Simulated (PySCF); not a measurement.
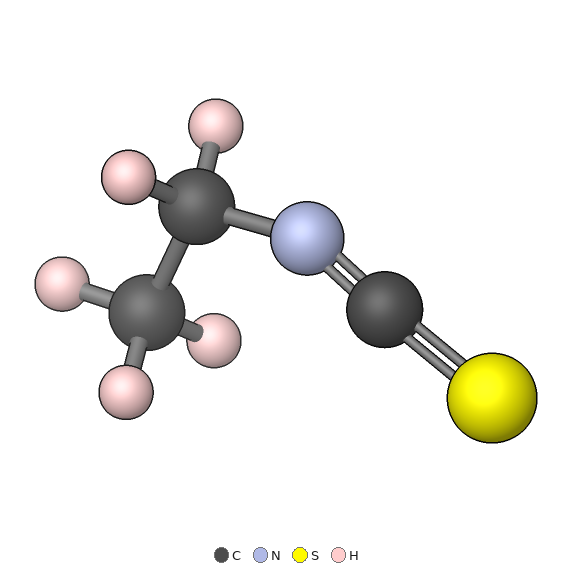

Rendered structure (ball-and-stick style).

Count the atoms of each element.

C3H5NS, 10 atoms: 3 carbon, 5 hydrogen, 1 nitrogen and 1 sulfur.

Write the SMILES.

CCN=C=S

The parts below concern this one geometry. Atoms keep their numbers from picture to picture. The computed structure is the end point of a PBE0-D3(BJ)/def2-TZVP optimisation. No frequency run is at hand to confirm it as a minimum.

## Shape

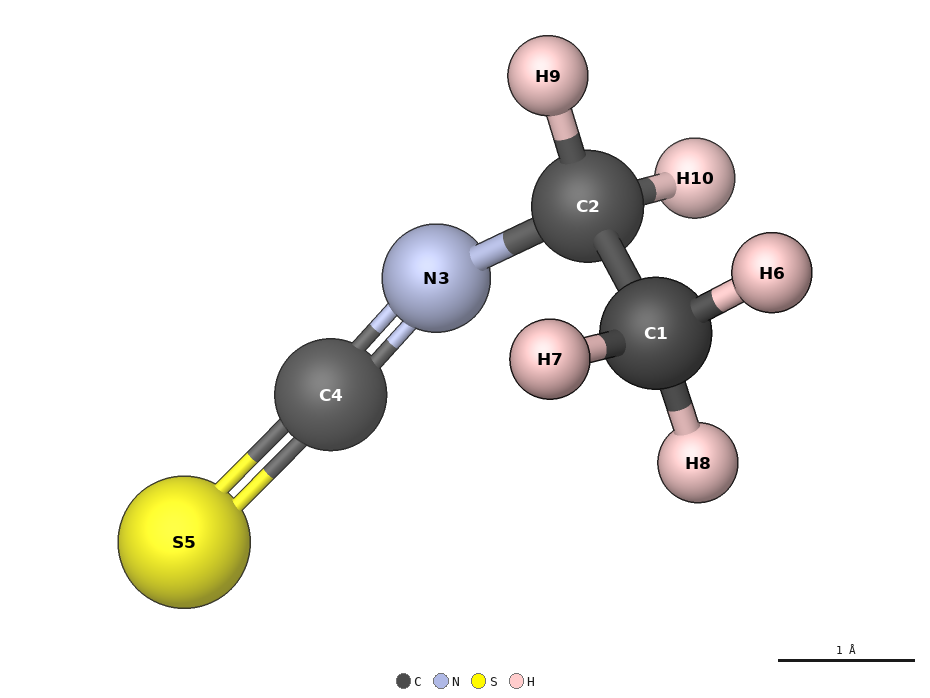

Atoms carry their numbers in the input. No frequency run is at hand to confirm it as a minimum.

Describe the coordination of atom 3.

N3 has 2 neighbours (C2 at 1.42, C4 at 1.18 Å); the arrangement is bent.

Describe the coordination of atom 4.

C4 has 2 neighbours (N3 at 1.18, S5 at 1.58 Å); the arrangement is linear.

Describe the coordination of atom 2.

C2 has 4 neighbours (C1 at 1.52, N3 at 1.42, H9 at 1.09, H10 at 1.09 Å); the arrangement is tetrahedral.

Describe the coordination of atom 1.

C1 has 4 neighbours (C2 at 1.52, H6 at 1.09, H7 at 1.09, H8 at 1.09 Å); the arrangement is tetrahedral.

What is the dihedral angle C1–C2–N3–C4?

4° in size, that is syn (eclipsed).

## Levels of theory compared

No frequency run is at hand to confirm it as a minimum. Program: PySCF 2.14.0.

Tabulate dipole (D) at these levels: B97-2/pcSseg-2; KT3/pcSseg-2; PBE0/pcSseg-2; WP04/pcSseg-2 in chloroform (IEF-PCM); ωB97X-D/pcSseg-2; ωB97X-D/pcSseg-2 in chloroform (IEF-PCM).

```csv
level,dipole (D)
B97-2/pcSseg-2,3.71
KT3/pcSseg-2,3.56
PBE0/pcSseg-2,3.73
WP04/pcSseg-2 in chloroform (IEF-PCM),4.43
ωB97X-D/pcSseg-2,3.82
ωB97X-D/pcSseg-2 in chloroform (IEF-PCM),4.82
```

## NMR shielding

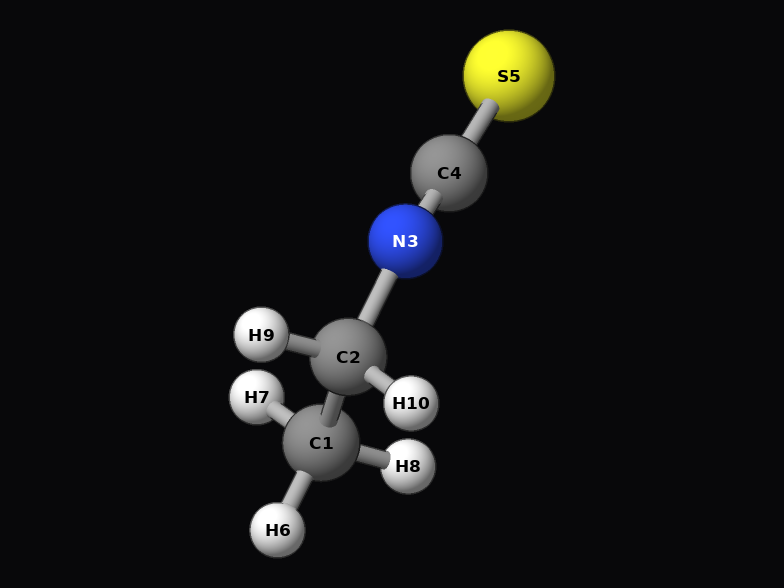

No frequency run is at hand to confirm it as a minimum. Level of theory: GIAO PBE0/pcSseg-2 NMR shielding, non-relativistic, gas phase (PySCF 2.14.0). Principal shieldings σ11 ≤ σ22 ≤ σ33, span Ω = σ33 − σ11, skew κ = 3(σiso − σ22)/Ω.

Give the shielding tensors of the S atoms.

| atom | σ11 | σ22 | σ33 | σiso | Ω | κ |
| --- | --- | --- | --- | --- | --- | --- |
| S5 | 576.6 | 646.1 | 995.2 | 739.3 | 418.6 | 0.67 |

Shieldings and span in ppm.

## Charges

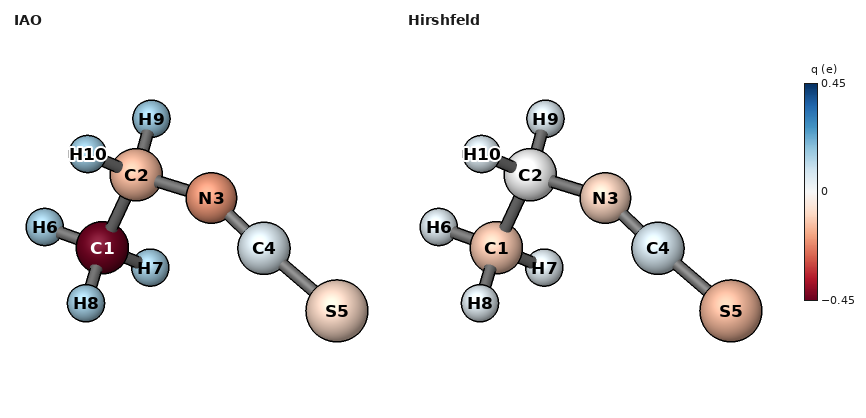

Atomic charges of one calculation by 2 schemes, on one colour scale. No frequency run is at hand to confirm it as a minimum. Level of theory: PBE0/pcSseg-2 (PySCF 2.14.0).

Which scheme gives the most polar picture (largest mean size of the charges)?

The IAO charges are the largest in size here.

On which atom do the schemes disagree most?

On C1 (from −0.44 to −0.12 e).

List the charges (e), one line for each set of equivalent atoms. Atoms whose distances differ by more than 0.02 Å in this geometry are listed apart.

| atom | IAO | Hirshfeld |
| --- | --- | --- |
| C1 | −0.44 | −0.12 |
| C2 | −0.14 | 0.00 |
| N3 | −0.20 | −0.10 |
| C4 | 0.06 | 0.08 |
| S5 | −0.09 | −0.14 |
| H6 | 0.16 | 0.05 |
| H7 | 0.16 | 0.05 |
| H8 | 0.16 | 0.05 |
| H9 | 0.17 | 0.06 |
| H10 | 0.17 | 0.06 |

## Quadrupole coupling

No frequency run is at hand to confirm it as a minimum. Electric field gradients from the ground-state density, PBE0/pcSseg-2 (PySCF 2.14.0), non-relativistic apart from any core potentials.

Give the largest field-gradient component, the quadrupole coupling constant and the asymmetry for 14N at N3 (Q = 20.44 mb), 33S at S5 (Q = −67.81 mb), 2H at H6 (Q = 2.86 mb), 2H at H7 (Q = 2.86 mb), 2H at H8 (Q = 2.86 mb), 2H at H9 (Q = 2.86 mb).

| atom | V_zz (a.u.) | e²qQ/h (MHz) | η |
| --- | --- | --- | --- |
| N3 | 0.423 | 2.03 | 0.27 |
| S5 | 1.899 | −30.3 | 0.22 |
| H6 | 0.285 | 0.192 | 0.03 |
| H7 | 0.284 | 0.191 | 0.03 |
| H8 | 0.284 | 0.191 | 0.03 |
| H9 | 0.273 | 0.184 | 0.06 |

Wall-clock times with 10 atoms in the input: B97-2/pcSseg-2 NMR shielding, 18 s; WP04/pcSseg-2 NMR shielding, 21 s; PBE0/pcSseg-2 NMR shielding, 25 s; wB97X-D/pcSseg-2 NMR shielding (2 runs), 26 to 27 s each; KT3/pcSseg-2 NMR shielding, 31 s; PBE0-D3(BJ)/def2-TZVP geometry optimisation, 78 s. They ran on one thread of Intel Xeon 6975P-C. This isn't a like-for-like benchmark. The hosts were shared with other jobs.
